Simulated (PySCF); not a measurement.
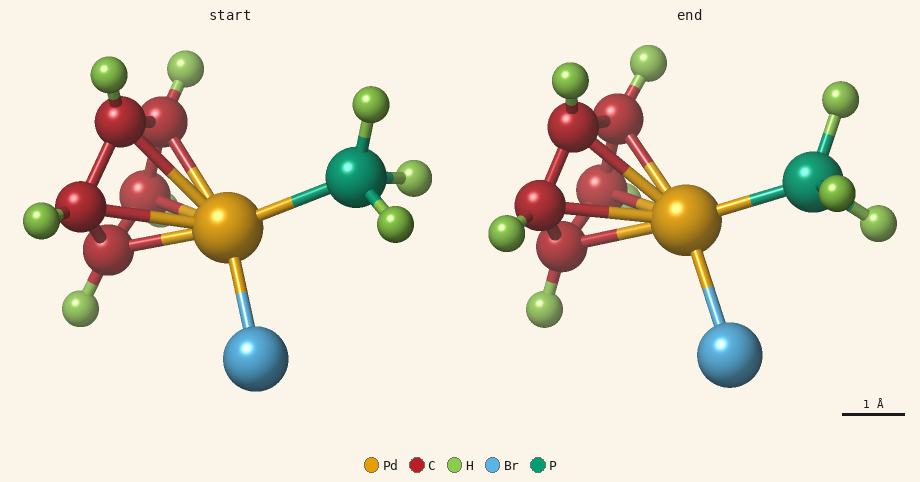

The structure of C5H8BrPPd before (left) and after (right) a relaxation, at one scale.

A ball-and-stick model, seen from a free direction.

The start comes from GFN2-xTB. Its atoms were then displaced at random by about 0.03 Å.

These are results of PySCF 2.14.0, density-fitted response routines, PBE0-D3(BJ)/def2-SVP geometry optimisation, gas phase, not measurements. 

**Describe what moved and what it gained.**

Over 39 geometry steps the energy falls by 33.2 kcal/mol. The atom that moves furthest after the best rigid fit is an H atom (0.77 Å). By element the largest moves are H 0.77 Å, Br 0.24 Å, C 0.17 Å, Pd 0.15 Å, P 0.12 Å. Near-neighbour distances that change, for instance: C–Pd 2.111 → 2.278 Å, C–C 1.534 → 1.386 Å, P–Pd 2.360 → 2.229 Å, H–P 1.299 → 1.423 Å. Bond angles that change, for instance: Pd–C–H 134.8° → 122.8°, C–C–H 134.6° → 125.2°, Pd–C–H 130.1° → 121.8°.

Cost: the PBE0-D3(BJ)/def2-SVP geometry optimisation behind this (16 atoms in its input) took 29 min (wall time) on one thread of Arm Neoverse N1, with a peak memory of 1 GiB. The host was shared with other jobs, which can slow a run.
